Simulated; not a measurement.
# AsPb3N (built on the sites of a database entry of Ca3SbN): following an unstable mode, part 2 of 3

Which phase does AsPb3N (built on the sites of a database entry of Ca3SbN) fall into along its unstable mode, and how much energy does it gain?

DFT r2SCAN, scalar-relativistic, plane waves, PAW.

So far. Step 4 (The mode frozen in, largest atomic shift 0.6 Å): The run ends at a pressure of -0.02 GPa, with forces up to 1.1 eV/Å. Step 5 (Energy along the mode, all amplitudes (two of the runs …): The lowest of the steps tried is the last one, at 0.6 Å, 75.5 meV/atom below the parent; the bottom of the well need not coincide with a step.

The structure was built from a prototype and need not be the compound's stable phase.

## Step 6: Relaxation from the frozen mode

Starting from the lowest point found, all atoms and the cell are let go, so that strain and other modes of the same symmetry can join in.

Input file input.yaml:

```yaml
crystal:
  lattice:
    - [5.4998917883, 0.0, 0.0]
    - [0.0, 5.4998917883, 0.0]
    - [0.0, 0.0, 5.4998917883]
  atoms:
    - { symbol: Pb, position: [0.0, 0.5050428313, 0.5] }
    - { symbol: Pb, position: [0.5, -0.0018183174, 0.5] }
    - { symbol: Pb, position: [0.5, 0.5050428313, 0.0] }
    - { symbol: As, position: [0.5, 0.4975317195, 0.5] }
    - { symbol: "N", position: [0.0, -0.1090930555, 0.0] }
kpoints:
  mp_grid: { grid: [8, 8, 8] }
hamiltonian:
  xc: r2scan
scf:
  occupations: { method: methfessel_paxton, width: 0.2 }
output:
  forces: true
  stress: true
  eigenvalues: true
relax:
  adjacent_minimum: "off"
  f_tol: 0.002
  max_steps: 120
  cell: { stress_tol: 0.03 }
```

The run is started by

```sh
> dft run input.yaml --threads 4 --pin off --max-ram 14336MiB --backend cpu --events-out ev --progress --plain --runs-dir out
```

Numbers of over 12 decimals in the logs are rounded to 6 here.

Output:

```text
[...]
Crystal: 5 atoms, lattice volume = 166.365 Å³
Basis set: ecut = 500 eV, 4169 PW (Γ), exchange–correlation on 180×180×180 points (64 copies of the dense FFT grid, shifted against one another)
Bands: 38, of which v1, the nominal top of the filled ones, is band 31 counted from 1 (30 counted from 0)
Symmetry: 8 space group operations
[...]
k-points: 75 of 512 (time reversal used)
[...]
SCF iter   1: F=—  HF=-41004.504739 eV  |F-HF|=—  |Δ(HF+E_count)|=         —  Δρ=1.54e-2  dr2=1.03e0  dr2_τ=4.27e-2  ethr=1.77e-3  ⟨swp⟩=9.0  Hψ=14059  notcnv=0
[...]
SCF iter   8: F=-41004.452748 eV  HF=-41004.452748 eV  |F-HF|=1.86e-9  |Δ(HF+E_count)|=   2.72e-7  S|Δr|=    0.00e0  Δρ=3.84e-6  dr2=4.04e-8  dr2_τ=1.80e-9  ethr=1.61e-10  ⟨swp⟩=10.8  Hψ=14741  notcnv=0
SCF 1 converged in 8 iterations: F = -41004.452748 eV  dr2 = 4.04e-8
[...]
relax step   1: F+E_penalty+E_count = -41004.45274848 eV  Δ(F+E_penalty+E_count) = +0.000e0 eV  max|allowed force component| = 1.101e0 eV/Å  Δτ_max = 0.0000 Å  P = -0.020 GPa  Ω = 166.365 Å³  (8 SCF iters, dr2 threshold 1.00e-7 eV, accepted)
Crystal: 5 atoms, lattice volume = 166.764 Å³
[...]
iter 1 solved again at ethr=1.73e-4 eV; its pass at ethr=3.10e-3 eV (dr2=1.07e-1 eV) is discarded
[...]
SCF iter   7: F=-41004.915930 eV  HF=-41004.915931 eV  |F-HF|=1.37e-7  |Δ(HF+E_count)|=   6.31e-6  S|Δr|=    0.00e0  Δρ=1.76e-5  dr2=4.95e-7  dr2_τ=2.04e-8  ethr=8.06e-10  ⟨swp⟩=7.1  Hψ=15701  notcnv=0
SCF 2 converged in 7 iterations: F = -41004.915930 eV  dr2 = 4.95e-7
relax step   2: F+E_penalty+E_count = -41004.91593045 eV  Δ(F+E_penalty+E_count) = -4.632e-1 eV  max|allowed force component| = 1.347e0 eV/Å  Δτ_max = 0.1950 Å  P = -0.171 GPa  Ω = 166.764 Å³  energy of the carried Pulay correction = -2.570e-5 eV  (7 SCF iters, dr2 threshold 5.00e-7 eV, accepted)
Crystal: 5 atoms, lattice volume = 166.424 Å³
Basis set: ecut = 500 eV, 4209 PW (Γ), exchange–correlation on 180×180×180 points (64 copies of the dense FFT grid, shifted against one another)
[...]
SCF iter   7: F=-41005.478048 eV  HF=-41005.478048 eV  |F-HF|=2.57e-7  |Δ(HF+E_count)|=   6.94e-6  S|Δr|=    0.00e0  Δρ=1.52e-5  dr2=3.48e-7  dr2_τ=2.91e-8  ethr=8.06e-10  ⟨swp⟩=7.5  Hψ=14606  notcnv=0
SCF 3 converged in 7 iterations: F = -41005.478048 eV  dr2 = 3.48e-7
relax step   3: F+E_penalty+E_count = -41005.47804835 eV  Δ(F+E_penalty+E_count) = -5.621e-1 eV  max|allowed force component| = 1.354e0 eV/Å  Δτ_max = 0.1950 Å  P = -0.369 GPa  Ω = 166.424 Å³  energy of the carried Pulay correction = -3.799e-6 eV  (7 SCF iters, dr2 threshold 5.00e-7 eV, accepted)
[... from here on, the SCF cycles and remarks between the steps are left out ...]
relax step   4: F+E_penalty+E_count = -41006.10507894 eV  Δ(F+E_penalty+E_count) = -6.270e-1 eV  max|allowed force component| = 1.279e0 eV/Å  Δτ_max = 0.1950 Å  P = -0.743 GPa  Ω = 165.840 Å³  energy of the carried Pulay correction = +3.394e-5 eV  (8 SCF iters, dr2 threshold 5.00e-7 eV, accepted)
relax step   5: F+E_penalty+E_count = -41006.85674866 eV  Δ(F+E_penalty+E_count) = -7.517e-1 eV  max|allowed force component| = 1.082e0 eV/Å  Δτ_max = 0.1950 Å  P = -1.157 GPa  Ω = 164.060 Å³  energy of the carried Pulay correction = +1.497e-4 eV  (8 SCF iters, dr2 threshold 5.00e-7 eV, accepted)
relax step   6: F+E_penalty+E_count = -41007.49084854 eV  Δ(F+E_penalty+E_count) = -6.341e-1 eV  max|allowed force component| = 4.446e-1 eV/Å  Δτ_max = 0.1933 Å  P = -1.094 GPa  Ω = 161.112 Å³  energy of the carried Pulay correction = +3.444e-4 eV  (8 SCF iters, dr2 threshold 5.00e-7 eV, accepted)
relax step   7: F+E_penalty+E_count = -41007.74479352 eV  Δ(F+E_penalty+E_count) = -2.539e-1 eV  max|allowed force component| = 4.797e-1 eV/Å  Δτ_max = 0.0511 Å  P = -0.428 GPa  Ω = 158.205 Å³  energy of the carried Pulay correction = +5.398e-4 eV  (8 SCF iters, dr2 threshold 5.00e-7 eV, accepted)
relax step   8: F+E_penalty+E_count = -41008.13218115 eV  Δ(F+E_penalty+E_count) = -3.874e-1 eV  max|allowed force component| = 1.921e-1 eV/Å  Δτ_max = 0.1250 Å  P = +0.356 GPa  Ω = 154.375 Å³  energy of the carried Pulay correction = +8.026e-4 eV  (8 SCF iters, dr2 threshold 5.00e-7 eV, accepted)
relax step   9: F+E_penalty+E_count = -41008.25305962 eV  Δ(F+E_penalty+E_count) = -1.209e-1 eV  max|allowed force component| = 5.240e-1 eV/Å  Δτ_max = 0.0825 Å  P = +1.435 GPa  Ω = 151.702 Å³  energy of the carried Pulay correction = +9.898e-4 eV  (7 SCF iters, dr2 threshold 5.00e-7 eV, accepted)
relax step  10: F+E_penalty+E_count = -41008.30783438 eV  Δ(F+E_penalty+E_count) = -5.477e-2 eV  max|allowed force component| = 2.794e-1 eV/Å  Δτ_max = 0.0540 Å  P = -0.172 GPa  Ω = 158.187 Å³  energy of the carried Pulay correction = +5.410e-4 eV  (8 SCF iters, dr2 threshold 5.00e-7 eV, accepted)
relax step  11: F+E_penalty+E_count = -41008.31946265 eV  Δ(F+E_penalty+E_count) = -1.163e-2 eV  max|allowed force component| = 1.602e-1 eV/Å  Δτ_max = 0.0495 Å  P = -0.010 GPa  Ω = 157.078 Å³  energy of the carried Pulay correction = +6.165e-4 eV  (7 SCF iters, dr2 threshold 5.00e-7 eV, accepted)
relax step  12: F+E_penalty+E_count = -41008.33147425 eV  Δ(F+E_penalty+E_count) = -1.201e-2 eV  max|allowed force component| = 7.677e-2 eV/Å  Δτ_max = 0.0919 Å  P = +0.570 GPa  Ω = 155.108 Å³  energy of the carried Pulay correction = +7.518e-4 eV  (7 SCF iters, dr2 threshold 5.00e-7 eV, accepted)
relax step  13: F+E_penalty+E_count = -41008.33363994 eV  Δ(F+E_penalty+E_count) = -2.166e-3 eV  max|allowed force component| = 1.078e-1 eV/Å  Δτ_max = 0.0421 Å  P = -0.071 GPa  Ω = 157.216 Å³  energy of the carried Pulay correction = +6.070e-4 eV  (6 SCF iters, dr2 threshold 5.00e-7 eV, accepted)
relax step  14: F+E_penalty+E_count = -41008.33528644 eV  Δ(F+E_penalty+E_count) = -1.646e-3 eV  max|allowed force component| = 5.976e-2 eV/Å  Δτ_max = 0.0652 Å  P = -0.061 GPa  Ω = 157.866 Å³  energy of the carried Pulay correction = +5.628e-4 eV  (7 SCF iters, dr2 threshold 5.00e-7 eV, accepted)
relax step  15: F+E_penalty+E_count = -41008.33665419 eV  Δ(F+E_penalty+E_count) = -1.368e-3 eV  max|allowed force component| = 3.686e-3 eV/Å  Δτ_max = 0.0270 Å  P = +0.003 GPa  Ω = 157.443 Å³  energy of the carried Pulay correction = +5.916e-4 eV  (6 SCF iters, dr2 threshold 2.23e-7 eV, accepted)
relax step  16: F+E_penalty+E_count = -41008.33665655 eV  Δ(F+E_penalty+E_count) = -2.361e-6 eV  max|allowed force component| = 1.997e-3 eV/Å  Δτ_max = 0.0008 Å  P = -0.005 GPa  Ω = 157.453 Å³  energy of the carried Pulay correction = +5.909e-4 eV  (7 SCF iters, dr2 threshold 8.49e-10 eV, accepted)
relax step  17: F+E_penalty+E_count = -41008.34720861 eV  Δ(F+E_penalty+E_count) = -1.055e-2 eV  max|allowed force component| = 2.013e-3 eV/Å  Δτ_max = 0.0000 Å  P = +0.081 GPa  Ω = 157.453 Å³  stress off target by 2.34e-1 GPa  SCF on the basis re-selected at this cell (its energy is not comparable with the rows above)  (8 SCF iters)
relax step  18: F+E_penalty+E_count = -41008.34796732 eV  Δ(F+E_penalty+E_count) = -7.587e-4 eV  max|allowed force component| = 7.695e-3 eV/Å  Δτ_max = 0.0059 Å  P = -0.005 GPa  Ω = 157.946 Å³  energy of the carried Pulay correction = -3.061e-5 eV  (6 SCF iters, dr2 threshold 1.37e-7 eV, accepted)
relax step  19: F+E_penalty+E_count = -41008.34814659 eV  Δ(F+E_penalty+E_count) = -1.793e-4 eV  max|allowed force component| = 5.318e-3 eV/Å  Δτ_max = 0.0031 Å  P = +0.001 GPa  Ω = 158.018 Å³  energy of the carried Pulay correction = -3.538e-5 eV  (7 SCF iters, dr2 threshold 1.04e-8 eV, accepted)
relax step  20: F+E_penalty+E_count = -41008.34814775 eV  Δ(F+E_penalty+E_count) = -1.159e-6 eV  max|allowed force component| = 2.709e-3 eV/Å  Δτ_max = 0.0003 Å  P = -0.001 GPa  Ω = 158.032 Å³  energy of the carried Pulay correction = -3.631e-5 eV  (5 SCF iters, dr2 threshold 1.77e-9 eV, accepted)
relax step  21: F+E_penalty+E_count = -41008.34814867 eV  Δ(F+E_penalty+E_count) = -9.139e-7 eV  max|allowed force component| = 5.540e-5 eV/Å  Δτ_max = 0.0002 Å  P = +0.000 GPa  Ω = 158.029 Å³  energy of the carried Pulay correction = -3.608e-5 eV  (5 SCF iters, dr2 threshold 4.59e-10 eV, accepted)
[...]
SCF iter   1: F=—  HF=-41008.348184 eV  |F-HF|=—  |Δ(HF+E_count)|=         —  Δρ=1.04e-5  dr2=8.59e-9  dr2_τ=3.07e-8  ethr=1.06e-7  ⟨swp⟩=3.5  Hψ=20609  notcnv=0
eigensolver tolerance schedule: the retry pair's looser diagonalisation over-reported the residual by 7656.88 of it (diagonalisation noise at 0.36 of the residual, at the tolerance the schedule requests for it); recorded, not acted on — ethr = c·dr2/N_el stays at c = 1.0e-1
SCF iter   2: F=—  HF=-41008.348185 eV  |F-HF|=—  |Δ(HF+E_count)|=   1.02e-6  S|Δr|=    0.00e0  Δρ=7.30e-7  dr2=8.16e-10  dr2_τ=5.87e-11  ethr=1.39e-11  ⟨swp⟩=3.9  Hψ=7861  notcnv=0
[...]
SCF iter   5: F=-41008.348185 eV  HF=-41008.348185 eV  |F-HF|=0.00e0  |Δ(HF+E_count)|=  5.82e-11  S|Δr|=    0.00e0  Δρ=3.69e-8  dr2=4.00e-12  dr2_τ=1.10e-13  ethr=1.00e-12  ⟨swp⟩=8.2  Hψ=15503  notcnv=0
SCF 22 converged in 5 iterations: F = -41008.348185 eV  dr2 = 4.00e-12
relax step  22: F+E_penalty+E_count = -41008.34818543 eV  Δ(F+E_penalty+E_count) = -3.677e-5 eV  max|allowed force component| = 6.494e-5 eV/Å  Δτ_max = 0.0000 Å  P = +0.001 GPa  Ω = 158.029 Å³  stress off target by 1.15e-3 GPa  SCF on the basis re-selected at this cell (its energy is not comparable with the rows above)  (5 SCF iters)
[...]
SCF converged after 5 iterations
[...]
Free energy (F): -41008.348185 eV
[...]
Internal energy: -41008.350387 eV  (E = F + TS)
E sigma→0 (E₀):  -41008.348736 eV
Entropy (-TS):   0.002201 eV (0.440 meV/atom)
Fermi energy:    6.854737 eV
[...]
--- Forces (eV/Å), atoms counted from 1 ---
  atom   1  Pb     0.00000000    -0.00004076     0.00000000
  atom   2  Pb    -0.00000000     0.00006420    -0.00000000
  atom   3  Pb     0.00000000    -0.00004076    -0.00000000
  atom   4  As     0.00000000    -0.00003416     0.00000000
  atom   5  N      0.00000000     0.00004776     0.00000000
  max |Σ_I F_I| component: 3.71e-6 eV/Å
--- Stress (GPa, compression-positive) ---
        0.000611       0.000000       0.000000
        0.000000       0.001149       0.000000
        0.000000       0.000000       0.000611
  P = ⅓ Tr σ = 0.0008 GPa (0.008 kbar)
--- Band table (eV; the first three rows and the last of 75) ---
  k-point 0: bands = [... 27 lower, 4.9299, 5.1923, 5.1923, 6.5299, 8.3927, 8.3927, 8.5964, 8.8614, ... 3 higher]
  k-point 1: bands = [... 27 lower, 4.6778, 5.1228, 5.2907, 6.4837, 7.8678, 8.4117, 8.5437, 9.3292, ... 3 higher]
  k-point 2: bands = [... 27 lower, 4.8399, 4.9108, 5.2754, 6.0298, 7.5949, 8.4518, 8.5904, 9.8213, ... 3 higher]
  k-point 74: bands = [... 27 lower, 4.5964, 4.9898, 6.1632, 7.0961, 7.0961, 8.8404, 8.8404, 8.8426, ... 3 higher]
--- Relaxed structure (20 steps of the walk, 20 accepted, 2 SCFs on fresh bases) ---
  F+E_penalty+E_count = -41008.34818543 eV   max|allowed force component| = 6.494e-5 eV/Å   (the final SCF, on the basis selected at the relaxed cell)
  cell:  # Å, volume = 158.0287 Å³
    - [4.816935, 0, 0]
    - [0, 6.810744, 0.0]
    - [0, 0.0, 4.816935]
  atoms:
    - { symbol: Pb, position: [0, 0.638588, 0.5] }
    - { symbol: Pb, position: [0.5, -0.00209589, 0.5] }
    - { symbol: Pb, position: [0.5, 0.638588, 0.0] }
    - { symbol: As, position: [0.5, 0.390590, 0.5] }
    - { symbol: N, position: [0, -0.268964, 0] }
```

Elapsed: 11 min, on 4 threads of Arm Neoverse V1, shared host; peak memory 1.2 GiB.

Step by step:

```
step  energy less that of the first step (eV)  largest force component (eV/Å)  pressure (GPa)  volume (Å³)
   1                                   0.0000                          1.1013           -0.02       166.37
   2                                  -0.4632                          1.3469           -0.17       166.76
   3                                  -1.0253                          1.3544           -0.37       166.42
   4                                  -1.6523                          1.2791           -0.74       165.84
   5                                  -2.4040                          1.0825           -1.16       164.06
   6                                  -3.0381                          0.4446           -1.09       161.11
   7                                  -3.2920                          0.4797           -0.43       158.20
   8                                  -3.6794                          0.1921            0.36       154.37
   9                                  -3.8003                          0.5240            1.43       151.70
  10                                  -3.8551                          0.2794           -0.17       158.19
  11                                  -3.8667                          0.1602           -0.01       157.08
  12                                  -3.8787                          0.0768            0.57       155.11
  13                                  -3.8809                          0.1078           -0.07       157.22
  14                                  -3.8825                          0.0598           -0.06       157.87
  15                                  -3.8839                          0.0037            0.00       157.44
  16                                  -3.8839                          0.0020           -0.01       157.45
 17*                                  -3.8945                          0.0020            0.08       157.45
  18                                  -3.8952                          0.0077            0.00       157.95
  19                                  -3.8954                          0.0053            0.00       158.02
  20                                  -3.8954                          0.0027            0.00       158.03
  21                                  -3.8954                          0.0001            0.00       158.03
 22*                                  -3.8954                          0.0001            0.00       158.03
```

Relaxation steps marked * repeat the geometry before them on a plane-wave basis chosen anew for their cell, so energy and pressure can jump there.

Forces are held to the 8 operations that the run works with; a distortion that breaks them can't arise in this run.

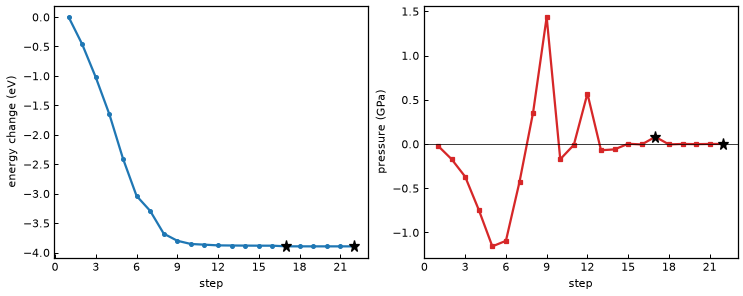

Energy and pressure along the relaxation. Stars mark steps on a basis chosen anew.

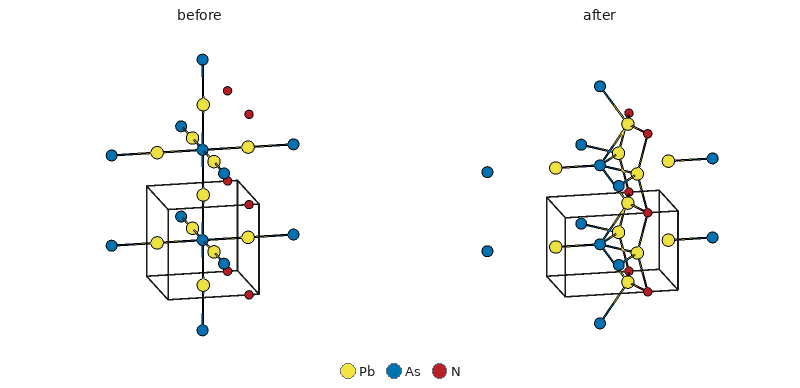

The structure before and after the relaxation, drawn at the same scale. Bonds to atoms that aren't drawn are left out.

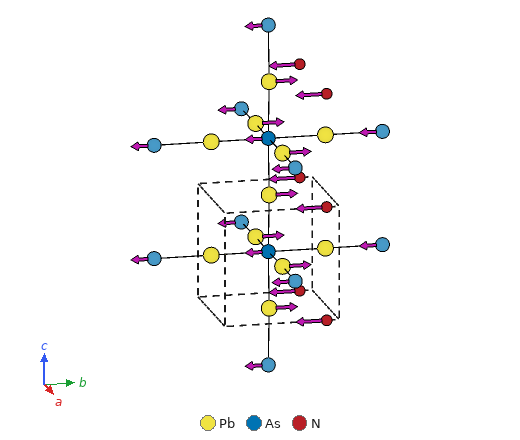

Displacements in the relaxation, exaggerated, measured against the changing cell; the longest in the cell stands for 1.09 Å. 1×1×2 cells are drawn. Some periodic images of atoms are drawn too.

```
     cell as run  before  after   change
           a (Å)   5.500  4.817  -12.4 %
           b (Å)   5.500  6.811  +23.8 %
           c (Å)   5.500  4.817  -12.4 %
volume (Å³/atom)   33.27  31.61   -5.0 %
```

The atoms that moved most (Å, as changes of fractional coordinates times the final cell):

```
atom     dx      dy     dz  length
  N5  0.000  -1.089  0.000   1.089
 Pb1  0.000   0.910  0.000   0.910
 Pb3  0.000   0.910  0.000   0.910
 As4  0.000  -0.728  0.000   0.728
```

Final coordinates:

```xyz
5
Lattice="4.8169 0.0000 0.0000 0.0000 6.8107 0.0000 0.0000 0.0000 4.8169" Properties=species:S:1:pos:R:3 pbc="T T T"
Pb    0.0000    4.3493    2.4085
Pb    2.4085   -0.0143    2.4085
Pb    2.4085    4.3493    0.0000
As    2.4085    2.6602    2.4085
N     0.0000   -1.8318    0.0000
```

This step gave:

```yaml
pressure: 7.90e-4 GPa
volume_per_atom: 31.61 Å³
```

The distorted start has space group P4mm; the relaxation ends in P4mm.

## Step 7: The new phase in its own primitive cell

The relaxed structure is symmetrised, reduced to its primitive cell and relaxed tightly, as its phonons need.

input.yaml, the sections that differ from step 6:

```yaml
crystal:
  lattice:
    - [4.8169345944, 0.0, 0.0]
    - [0.0, 4.8169345944, 0.0]
    - [0.0, 0.0, 6.8107442685]
  atoms:
    - { symbol: Pb, position: [0.0, 0.5, 0.3614118289] }
    - { symbol: Pb, position: [0.5, 0.5, 0.0020958912] }
    - { symbol: Pb, position: [0.5, 0.0, 0.3614118289] }
    - { symbol: As, position: [0.5, 0.5, 0.60941029] }
    - { symbol: "N", position: [0.0, 0.0, 0.2689641518] }
kpoints:
  mp_grid: { grid: [8, 8, 6] }
relax:
  adjacent_minimum: "off"
  f_tol: 0.001
  max_steps: 60
  cell: { stress_tol: 0.01 }
# hamiltonian, scf, output: as in step 6
```

Output:

```text
[...]
Crystal: 5 atoms, lattice volume = 158.029 Å³
Basis set: ecut = 500 eV, 4033 PW (Γ), exchange–correlation on 144×144×200 points (64 copies of the dense FFT grid, shifted against one another)
Bands: 38, of which v1, the nominal top of the filled ones, is band 31 counted from 1 (30 counted from 0)
Symmetry: 8 space group operations
[...]
--- Relaxed structure (6 steps of the walk, 6 accepted, 1 SCFs on fresh bases) ---
[...]
cell:  # Å, volume = 157.8713 Å³
    - [4.824967, 0, 0]
    - [0, 4.824967, 0.0]
    - [0, 0.0, 6.781325]
  atoms:
    - { symbol: Pb, position: [0, 0.5, 0.361293] }
    - { symbol: Pb, position: [0.5, 0.5, 0.00248375] }
    - { symbol: Pb, position: [0.5, 0, 0.361293] }
    - { symbol: As, position: [0.5, 0.5, 0.608711] }
    - { symbol: N, position: [0, 0, 0.269513] }
[key lines of the parts left out:]
SCF converged after 5 iterations
Free energy (F): -41008.354954 eV
Fermi energy:    6.874908 eV
P = ⅓ Tr σ = 0.0002 GPa (0.002 kbar)
```

It took 2.3 min on 4 threads; peak memory 0.93 GiB.

[end of part 2 of 3]

[Logs are printed without paths, hosts, clocks, repeated set-up lines and the standing remarks that a program may print on its own settings, such as how far it seeks lower states.]

[Hosts, paths, dates, database ids (printed as entryN), source tags and the programs' standing remarks are cut or masked in the printed files.]
